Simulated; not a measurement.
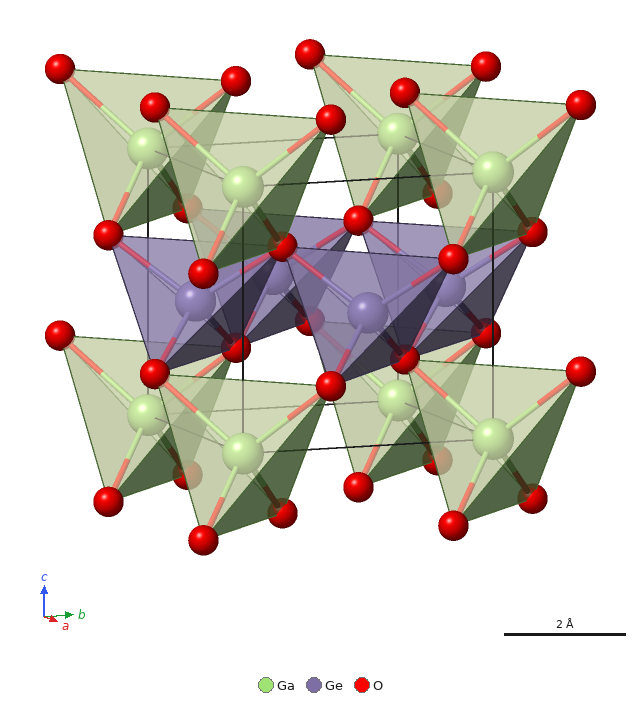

Fig. 1: The structure as given in the input (polyhedral view of the cell of the calculation, seen slightly off an axis; polyhedra are completed across the faces of the cell). An atom can appear more than once, as a periodic image.

Geometry relaxation, with input and output: GaGe$_{2}$O$_{4}$ (part 1 of 3)

The run: geometry relaxation of GaGe$_{2}$O$_{4}$ (P-42m, 7 atoms in the cell). Method and program: DFT PBE, scalar-relativistic, plane waves, PAW, no spin polarisation.

The structure was made by swapping elements on the sites of another compound; it need not be a known phase. It belongs to a series of runs on one base structure; here: Cu2HgI4 type (P-42m, No. 111).

**Output**
```
Engine: dft, aarch64-unknown-linux-gnu
Pseudopotentials: kind: paw
Pseudopotential: Ga, paw, valence charge 13, recommended cutoff 420 eV (normal), Ga.paw
Pseudopotential: Ge, paw, valence charge 14, recommended cutoff 420 eV (normal), Ge.paw
Pseudopotential: O, paw, valence charge 6, recommended cutoff 420 eV (normal), O.paw
Functional definition: PBE
  parameter kappa = 0.804
  parameter beta = 0.06672455060314922
  exchange = pbe_x(kappa = kappa, mu = beta*pi^2/3)
  correlation = pbe_c(beta = beta)
Crystal: 7 atoms, lattice volume = 88.079 Å³
Basis set: ecut = 420 eV, 1743 PW (Γ), exchange–correlation on 60×60×60 points (8 copies of the dense FFT grid, shifted against one another)
Bands: 40, of which v1, the nominal top of the filled ones, is band 33 counted from 1 (32 counted from 0)
Symmetry: 8 space group operations
Space group: P-42m (ITA 111), of the structure as read, at distance tolerance 4.4e-5 Å
k-points: 18 of 64 (time reversal used)
Non-local potential: Ga, projectors of the file, l = 0: 2, l = 1: 2, l = 2: 3, l = 3: 1
Non-local potential: Ge, projectors of the file, l = 0: 2, l = 1: 2, l = 2: 3, l = 3: 1
Non-local potential: O, projectors of the file, l = 0: 2, l = 1: 2, l = 2: 1
PAW form: soft (Blöchl's): semilocal exchange-correlation on the pseudo side does not see the compensation charge
PAW one-centre angular grid: Ga, 590 points (default); XC on 64 Gauss nodes
PAW one-centre angular grid: Ge, 590 points (default); XC on 64 Gauss nodes
PAW one-centre angular grid: O, 110 points (default); XC on 64 Gauss nodes
Initial density: superposition of atomic densities (neutral atoms: chi_scale 0, normalization atom), corrected by the library's trained network
Initial wavefunctions: pseudopotential atomic-orbital guess
Functional: x = pbe(κ = 0.804, μ = 0.2195149727645171), c = pbe(β = 0.06672455060314922)
SCF iter   1: F=—  HF=-14638.502589 eV  |F-HF|=—  |Δ(HF+E_count)|=         —  Δρ=6.82e-3  dr2=4.22e-2  ethr=1.77e-3  ⟨swp⟩=5.3  Hψ=2818  notcnv=0  defer=2
preconditioner: auto → LDOS  [metal: Δε(μ)=0.052 eV  Ē_g=19.655 eV  σ=0.100 eV  W_gap=0.28  n_scr=26 (ndim 8)  ℏωp=31.9 eV  f_vac=0.062  D(μ)=2.33/eV (n_scr^D=18)  β→1.0]
SCF iter   2: F=—  HF=-14638.498001 eV  |F-HF|=—  |Δ(HF+E_count)|=   4.59e-3  Δρ=2.00e-3  dr2=1.85e-3  ethr=6.50e-5  ⟨swp⟩=2.0  Hψ=1512  notcnv=0  defer=37
SCF iter   3: F=—  HF=-14638.498611 eV  |F-HF|=—  |Δ(HF+E_count)|=   6.10e-4  Δρ=1.16e-3  dr2=9.94e-4  ethr=2.84e-6  ⟨swp⟩=2.0  Hψ=1265  notcnv=0  defer=37
SCF iter   4: F=—  HF=-14638.497552 eV  |F-HF|=—  |Δ(HF+E_count)|=   1.06e-3  Δρ=2.18e-4  dr2=4.79e-5  ethr=1.53e-6  ⟨swp⟩=2.0  Hψ=1260  notcnv=0  defer=37
SCF iter   5: F=—  HF=-14638.497702 eV  |F-HF|=—  |Δ(HF+E_count)|=   1.50e-4  Δρ=1.07e-4  dr2=5.19e-6  ethr=7.36e-8  ⟨swp⟩=2.1  Hψ=1045  notcnv=0  defer=37
SCF iter   6: F=—  HF=-14638.497702 eV  |F-HF|=—  |Δ(HF+E_count)|=   1.60e-7  Δρ=3.79e-5  dr2=2.73e-6  ethr=7.99e-9  ⟨swp⟩=2.0  Hψ=1262  notcnv=0  defer=37
SCF iter   7: F=—  HF=-14638.497701 eV  |F-HF|=—  |Δ(HF+E_count)|=   7.50e-7  Δρ=1.99e-5  dr2=7.07e-7  ethr=4.21e-9  ⟨swp⟩=2.0  Hψ=964  notcnv=0  defer=37
SCF iter   8: F=-14638.497701 eV  HF=-14638.497701 eV  |F-HF|=4.19e-8  |Δ(HF+E_count)|=   1.36e-7  Δρ=5.56e-6  dr2=4.80e-8  ethr=1.54e-10  ⟨swp⟩=7.6  Hψ=3033  notcnv=0
SCF 1 converged in 8 iterations: F = -14638.497701 eV  dr2 = 4.80e-8
  greatest PAW one-centre occupation: 0.999 electrons in one spin orbital (limit 2), on the Ge atom at site 1 (counted from 0), in its partial waves of l = 2
relax step   1: F+E_penalty+E_count = -14638.49770116 eV  Δ(F+E_penalty+E_count) = +0.000e0 eV  max|allowed force component| = 9.364e-1 eV/Å  Δτ_max = 0.0000 Å  P = +23.464 GPa  Ω = 88.079 Å³  (8 SCF iters, dr2 threshold 1.00e-7 eV, accepted)
Crystal: 7 atoms, lattice volume = 100.401 Å³
Basis set: ecut = 420 eV, 1935 PW (Γ), exchange–correlation on 60×60×60 points (8 copies of the dense FFT grid, shifted against one another)
Initial density: handed on by an earlier stage of this run
Initial wavefunctions: those handed on with the density
iter 1 solved again at ethr=3.47e-4 eV; its pass at ethr=3.10e-3 eV (dr2=2.25e-1 eV) is discarded
SCF iter   1: F=—  HF=-14639.619841 eV  |F-HF|=—  |Δ(HF+E_count)|=         —  Δρ=2.37e-2  dr2=2.25e-1  ethr=3.47e-4  ⟨swp⟩=1.0  Hψ=3792  notcnv=0
preconditioner: auto → LDOS  [metal: Δε(μ)=0.019 eV  Ē_g=18.896 eV  σ=0.100 eV  W_gap=0.11  n_scr=26 (ndim 8)  ℏωp=29.9 eV  f_vac=0.128  D(μ)=2.65/eV (n_scr^D=18)  β→1.0]
SCF iter   2: F=—  HF=-14639.572710 eV  |F-HF|=—  |Δ(HF+E_count)|=   4.71e-2  Δρ=6.30e-3  dr2=1.93e-2  ethr=3.46e-4  ⟨swp⟩=2.2  Hψ=1264  notcnv=0
SCF iter   3: F=—  HF=-14639.568110 eV  |F-HF|=—  |Δ(HF+E_count)|=   4.60e-3  Δρ=2.87e-3  dr2=5.27e-3  ethr=2.97e-5  ⟨swp⟩=3.0  Hψ=1543  notcnv=0  defer=6
SCF iter   4: F=—  HF=-14639.562955 eV  |F-HF|=—  |Δ(HF+E_count)|=   5.15e-3  Δρ=9.83e-4  dr2=7.47e-4  ethr=8.11e-6  ⟨swp⟩=2.1  Hψ=1292  notcnv=0  defer=6
SCF iter   5: F=—  HF=-14639.562784 eV  |F-HF|=—  |Δ(HF+E_count)|=   1.70e-4  Δρ=3.73e-4  dr2=9.40e-5  ethr=1.15e-6  ⟨swp⟩=2.0  Hψ=1299  notcnv=0  defer=6
SCF iter   6: F=—  HF=-14639.562887 eV  |F-HF|=—  |Δ(HF+E_count)|=   1.03e-4  Δρ=7.29e-5  dr2=4.49e-6  ethr=1.45e-7  ⟨swp⟩=2.0  Hψ=1299  notcnv=0  defer=6
SCF iter   7: F=—  HF=-14639.562890 eV  |F-HF|=—  |Δ(HF+E_count)|=   2.82e-6  Δρ=3.02e-5  dr2=8.18e-7  ethr=1.08e-9  ⟨swp⟩=7.9  Hψ=3632  notcnv=0
SCF iter   8: F=-14639.562890 eV  HF=-14639.562891 eV  |F-HF|=9.30e-8  |Δ(HF+E_count)|=   4.01e-7  Δρ=8.04e-6  dr2=1.17e-7  ethr=1.08e-9  ⟨swp⟩=5.0  Hψ=2914  notcnv=0
SCF 2 converged in 8 iterations: F = -14639.562890 eV  dr2 = 1.17e-7
  greatest PAW one-centre occupation: 0.999 electrons in one spin orbital (limit 2), on the Ge atom at site 2 (counted from 0), in its partial waves of l = 2
relax step   2: F+E_penalty+E_count = -14639.56289050 eV  Δ(F+E_penalty+E_count) = -1.065e0 eV  max|allowed force component| = 6.415e-1 eV/Å  Δτ_max = 0.1145 Å  P = +7.180 GPa  Ω = 100.401 Å³  energy of the carried Pulay correction = -3.971e-2 eV  (8 SCF iters, dr2 threshold 7.00e-7 eV, accepted)
Crystal: 7 atoms, lattice volume = 106.596 Å³
Basis set: ecut = 420 eV, 2075 PW (Γ), exchange–correlation on 60×60×60 points (8 copies of the dense FFT grid, shifted against one another)
iter 1 solved again at ethr=1.39e-4 eV; its pass at ethr=3.10e-3 eV (dr2=9.06e-2 eV) is discarded
SCF iter   1: F=—  HF=-14639.791956 eV  |F-HF|=—  |Δ(HF+E_count)|=         —  Δρ=1.32e-2  dr2=8.88e-2  ethr=1.39e-4  ⟨swp⟩=2.0  Hψ=3539  notcnv=0
preconditioner: auto → LDOS  [metal: Δε(μ)=0.059 eV  Ē_g=18.628 eV  σ=0.100 eV  W_gap=0.32  n_scr=26 (ndim 8)  ℏωp=29.0 eV  f_vac=0.145  D(μ)=1.77/eV (n_scr^D=6)  β→1.0]
SCF iter   2: F=—  HF=-14639.772120 eV  |F-HF|=—  |Δ(HF+E_count)|=   1.98e-2  Δρ=4.19e-3  dr2=7.63e-3  ethr=1.37e-4  ⟨swp⟩=2.1  Hψ=1262  notcnv=0
SCF iter   3: F=—  HF=-14639.771980 eV  |F-HF|=—  |Δ(HF+E_count)|=   1.40e-4  Δρ=1.43e-3  dr2=3.64e-3  ethr=1.17e-5  ⟨swp⟩=3.0  Hψ=1399  notcnv=0
SCF iter   4: F=—  HF=-14639.769860 eV  |F-HF|=—  |Δ(HF+E_count)|=   2.12e-3  Δρ=6.63e-4  dr2=7.32e-4  ethr=5.60e-6  ⟨swp⟩=2.6  Hψ=1250  notcnv=0
SCF iter   5: F=—  HF=-14639.769704 eV  |F-HF|=—  |Δ(HF+E_count)|=   1.56e-4  Δρ=2.47e-4  dr2=1.21e-4  ethr=1.13e-6  ⟨swp⟩=3.0  Hψ=1359  notcnv=0
SCF iter   6: F=—  HF=-14639.770699 eV  |F-HF|=—  |Δ(HF+E_count)|=   9.95e-4  Δρ=7.31e-5  dr2=5.04e-6  ethr=1.86e-7  ⟨swp⟩=2.0  Hψ=1295  notcnv=0
SCF iter   7: F=-14639.770696 eV  HF=-14639.770696 eV  |F-HF|=5.86e-9  |Δ(HF+E_count)|=   3.10e-6  Δρ=1.66e-5  dr2=2.27e-7  ethr=1.08e-9  ⟨swp⟩=5.9  Hψ=3921  notcnv=0
SCF 3 converged in 7 iterations: F = -14639.770696 eV  dr2 = 2.27e-7
relax step   3: F+E_penalty+E_count = -14639.77069632 eV  Δ(F+E_penalty+E_count) = -2.078e-1 eV  max|allowed force component| = 8.413e-1 eV/Å  Δτ_max = 0.0518 Å  P = +0.241 GPa  Ω = 106.596 Å³  energy of the carried Pulay correction = -5.779e-2 eV  (7 SCF iters, dr2 threshold 7.00e-7 eV, accepted)
Crystal: 7 atoms, lattice volume = 110.602 Å³
Basis set: ecut = 420 eV, 2163 PW (Γ), exchange–correlation on 60×60×60 points (8 copies of the dense FFT grid, shifted against one another)
iter 1 solved again at ethr=1.06e-4 eV; its pass at ethr=3.10e-3 eV (dr2=6.92e-2 eV) is discarded
SCF iter   1: F=—  HF=-14640.079527 eV  |F-HF|=—  |Δ(HF+E_count)|=         —  Δρ=1.40e-2  dr2=6.91e-2  ethr=1.06e-4  ⟨swp⟩=1.2  Hψ=3823  notcnv=0
preconditioner: auto → LDOS  [insulator: Δε(μ)=0.125 eV  Ē_g=18.398 eV  σ=0.100 eV  W_gap=0.61  n_scr=26 (ndim 8)  ℏωp=28.5 eV  f_vac=0.154  D(μ)=1.33/eV (n_scr^D=6)  ε∞_Penn≈3.4  β→1.0]
SCF iter   2: F=—  HF=-14640.082548 eV  |F-HF|=—  |Δ(HF+E_count)|=   3.02e-3  Δρ=3.59e-3  dr2=1.91e-2  ethr=1.06e-4  ⟨swp⟩=2.4  Hψ=1266  notcnv=0
SCF iter   3: F=—  HF=-14640.077008 eV  |F-HF|=—  |Δ(HF+E_count)|=   5.54e-3  Δρ=1.96e-3  dr2=4.81e-3  ethr=2.94e-5  ⟨swp⟩=3.2  Hψ=1334  notcnv=0  defer=1
SCF iter   4: F=—  HF=-14640.074324 eV  |F-HF|=—  |Δ(HF+E_count)|=   2.68e-3  Δρ=5.34e-4  dr2=4.87e-4  ethr=7.40e-6  ⟨swp⟩=2.1  Hψ=1088  notcnv=0  defer=1
SCF iter   5: F=—  HF=-14640.073125 eV  |F-HF|=—  |Δ(HF+E_count)|=   1.20e-3  Δρ=1.12e-4  dr2=1.24e-5  ethr=7.49e-7  ⟨swp⟩=2.1  Hψ=1052  notcnv=0  defer=1
SCF iter   6: F=-14640.073117 eV  HF=-14640.073117 eV  |F-HF|=6.21e-8  |Δ(HF+E_count)|=   8.79e-6  Δρ=2.07e-5  dr2=4.22e-7  ethr=1.08e-9  ⟨swp⟩=6.8  Hψ=4134  notcnv=0
SCF 4 converged in 6 iterations: F = -14640.073117 eV  dr2 = 4.22e-7
relax step   4: F+E_penalty+E_count = -14640.07311664 eV  Δ(F+E_penalty+E_count) = -3.024e-1 eV  max|allowed force component| = 7.423e-1 eV/Å  Δτ_max = 0.0787 Å  P = -4.771 GPa  Ω = 110.602 Å³  energy of the carried Pulay correction = -6.888e-2 eV  (6 SCF iters, dr2 threshold 7.00e-7 eV, accepted)
Crystal: 7 atoms, lattice volume = 110.831 Å³
iter 1 solved again at ethr=2.49e-4 eV; its pass at ethr=3.10e-3 eV (dr2=1.62e-1 eV) is discarded
SCF iter   1: F=—  HF=-14639.999460 eV  |F-HF|=—  |Δ(HF+E_count)|=         —  Δρ=1.79e-2  dr2=1.63e-1  ethr=2.49e-4  ⟨swp⟩=1.5  Hψ=4178  notcnv=0
preconditioner: auto → LDOS  [insulator: Δε(μ)=0.152 eV  Ē_g=18.331 eV  σ=0.100 eV  W_gap=0.72  n_scr=30 (ndim 8)  ℏωp=28.4 eV  f_vac=0.157  D(μ)=1.45/eV (n_scr^D=6)  ε∞_Penn≈3.4  β→1.0]
SCF iter   2: F=—  HF=-14640.001023 eV  |F-HF|=—  |Δ(HF+E_count)|=   1.56e-3  Δρ=5.90e-3  dr2=2.64e-2  ethr=2.49e-4  ⟨swp⟩=2.1  Hψ=1248  notcnv=0
SCF iter   3: F=—  HF=-14639.994275 eV  |F-HF|=—  |Δ(HF+E_count)|=   6.75e-3  Δρ=2.05e-3  dr2=3.20e-3  ethr=4.06e-5  ⟨swp⟩=2.0  Hψ=1268  notcnv=0  defer=6
SCF iter   4: F=—  HF=-14639.992629 eV  |F-HF|=—  |Δ(HF+E_count)|=   1.65e-3  Δρ=6.36e-4  dr2=3.90e-4  ethr=4.93e-6  ⟨swp⟩=3.5  Hψ=1418  notcnv=0  defer=6
SCF iter   5: F=—  HF=-14639.992682 eV  |F-HF|=—  |Δ(HF+E_count)|=   5.33e-5  Δρ=1.41e-4  dr2=1.77e-5  ethr=6.01e-7  ⟨swp⟩=2.0  Hψ=1058  notcnv=0  defer=6
SCF iter   6: F=—  HF=-14639.992683 eV  |F-HF|=—  |Δ(HF+E_count)|=   8.11e-7  Δρ=5.06e-5  dr2=1.75e-6  ethr=2.73e-8  ⟨swp⟩=2.3  Hψ=1162  notcnv=0  defer=6
SCF iter   7: F=-14639.992683 eV  HF=-14639.992683 eV  |F-HF|=6.31e-8  |Δ(HF+E_count)|=   4.98e-9  Δρ=7.64e-6  dr2=7.10e-8  ethr=1.08e-9  ⟨swp⟩=8.2  Hψ=3491  notcnv=0
SCF 5 converged in 7 iterations: F = -14639.992683 eV  dr2 = 7.10e-8
  greatest PAW one-centre occupation: 0.998 electrons in one spin orbital (limit 2), on the Ge atom at site 2 (counted from 0), in its partial waves of l = 2
relax step   5: F+E_penalty+E_count = -14639.99268300 eV  Δ(F+E_penalty+E_count) = +8.043e-2 eV  max|allowed force component| = 7.763e-1 eV/Å  Δτ_max = 0.1361 Å  P = -3.962 GPa  Ω = 110.831 Å³  energy of the carried Pulay correction = -6.950e-2 eV  (7 SCF iters, dr2 threshold 7.00e-7 eV, rejected (line search))
Crystal: 7 atoms, lattice volume = 108.108 Å³
Basis set: ecut = 420 eV, 2099 PW (Γ), exchange–correlation on 60×60×60 points (8 copies of the dense FFT grid, shifted against one another)
iter 1 solved again at ethr=1.25e-4 eV; its pass at ethr=3.10e-3 eV (dr2=8.15e-2 eV) is discarded
SCF iter   1: F=—  HF=-14640.282452 eV  |F-HF|=—  |Δ(HF+E_count)|=         —  Δρ=1.35e-2  dr2=8.16e-2  ethr=1.25e-4  ⟨swp⟩=1.8  Hψ=3807  notcnv=0
preconditioner: auto → LDOS  [insulator: Δε(μ)=0.127 eV  Ē_g=18.494 eV  σ=0.100 eV  W_gap=0.62  n_scr=26 (ndim 8)  ℏωp=28.8 eV  f_vac=0.147  D(μ)=1.32/eV (n_scr^D=6)  ε∞_Penn≈3.4  β→1.0]
SCF iter   2: F=—  HF=-14640.279664 eV  |F-HF|=—  |Δ(HF+E_count)|=   2.79e-3  Δρ=4.16e-3  dr2=1.35e-2  ethr=1.25e-4  ⟨swp⟩=2.0  Hψ=1234  notcnv=0
SCF iter   3: F=—  HF=-14640.276378 eV  |F-HF|=—  |Δ(HF+E_count)|=   3.29e-3  Δρ=1.23e-3  dr2=1.35e-3  ethr=2.08e-5  ⟨swp⟩=2.0  Hψ=1126  notcnv=0
SCF iter   4: F=—  HF=-14640.275799 eV  |F-HF|=—  |Δ(HF+E_count)|=   5.79e-4  Δρ=4.34e-4  dr2=1.52e-4  ethr=2.08e-6  ⟨swp⟩=3.8  Hψ=1478  notcnv=0
SCF iter   5: F=—  HF=-14640.275727 eV  |F-HF|=—  |Δ(HF+E_count)|=   7.17e-5  Δρ=1.01e-4  dr2=6.67e-6  ethr=2.33e-7  ⟨swp⟩=2.0  Hψ=1055  notcnv=0
SCF iter   6: F=—  HF=-14640.274594 eV  |F-HF|=—  |Δ(HF+E_count)|=   1.13e-3  Δρ=3.55e-5  dr2=9.49e-7  ethr=1.03e-8  ⟨swp⟩=2.0  Hψ=1069  notcnv=0
SCF iter   7: F=—  HF=-14640.274589 eV  |F-HF|=—  |Δ(HF+E_count)|=   4.48e-6  Δρ=7.05e-6  dr2=3.59e-8  ethr=1.46e-9  ⟨swp⟩=2.0  Hψ=1072  notcnv=0
SCF iter   8: F=-14640.274589 eV  HF=-14640.274589 eV  |F-HF|=3.22e-10  |Δ(HF+E_count)|=   6.97e-9  Δρ=9.74e-7  dr2=5.50e-10  ethr=6.89e-12  ⟨swp⟩=6.4  Hψ=3558  notcnv=0
SCF 6 converged in 8 iterations: F = -14640.274589 eV  dr2 = 5.50e-10
relax step   6: F+E_penalty+E_count = -14640.27458913 eV  Δ(F+E_penalty+E_count) = -2.015e-1 eV  max|allowed force component| = 2.802e-1 eV/Å  Δτ_max = 0.0563 Å  P = -3.002 GPa  Ω = 108.108 Å³  energy of the carried Pulay correction = -6.202e-2 eV  (8 SCF iters, accepted)
Crystal: 7 atoms, lattice volume = 105.066 Å³
Basis set: ecut = 420 eV, 2067 PW (Γ), exchange–correlation on 60×60×60 points (8 copies of the dense FFT grid, shifted against one another)
iter 1 solved again at ethr=2.53e-5 eV; its pass at ethr=3.10e-3 eV (dr2=1.64e-2 eV) is discarded
```

Run time: the PBE cell relaxation behind this (7 atoms in its input) took 91 s (wall time) on one thread of Arm Neoverse V2, with a peak memory of 0.37 GiB. The command was `dft run input.yaml --threads 1 --pin off --max-ram 2560MiB --backend cpu --events-out ev --progress --plain --runs-dir out`. The host was shared, so the time is rough. The program was a development build.
